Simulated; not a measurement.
# AlH3S (SMILES [AlH2][SH]): the vertical energy of the triplet above the singlet, rung by rung

The species is AlH3S (5 atoms), meant as a singlet with charge 0. As SMILES, `[AlH2][SH]`. The shape is that of a PBE0-D4/def2-TZVP optimisation.

Each level gives the vertical energy of the triplet above the singlet (eV). The values are calculated.

| level | kind | program | value (eV) | CPU time (all runs) |
| --- | --- | --- | --- | --- |
| SVWN5/def2-TZVP | LDA | unnamed code | 4.64 | 15 s |
| revPBE/def2-TZVP | GGA | unnamed code | 4.61 | 29 s |
| B3LYP/def2-TZVP | global hybrid | unnamed code | 4.99 | 39 s |
| PBE0/def2-TZVP | global hybrid | unnamed code | 4.92 | 39 s |
| wB97X/def2-TZVP | range-separated hybrid | unnamed code | 5.25 | 100 s |
| PBE-QIDH/def2-TZVP | double hybrid | unnamed code | 5.10 | 30 s |
| RPA@PBE/def2-TZVP | RPA | unnamed code | 4.45 | 43 s |
| MP2/def2-TZVP | perturbation theory | unnamed code | 5.30 | 9.8 s |
| CCSD/def2-TZVP | coupled cluster or CI | unnamed code | 5.09 | 42 s |
| FCI/STO-3G | exact in the basis | unnamed code | 6.85 | 3.3 s |

The values span 4.45 to 6.85 eV. A triplet this far above the singlet is often a Rydberg-like or dissociative state; sets without diffuse functions put Rydberg states too high. High-level rows in very small sets aren't better than simpler rows in larger ones. CPU times are rough (shared hosts): they show what a rung costs within a factor of a few.

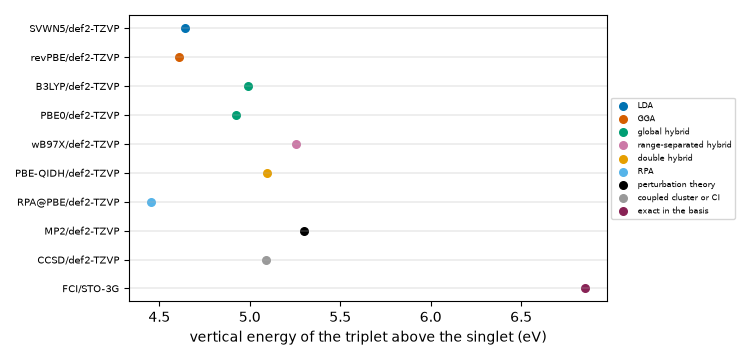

The values of the table, level by level.

Hardware used for the timed runs behind this: one thread of Arm Neoverse V1. The machines were shared, and the program was a development build.
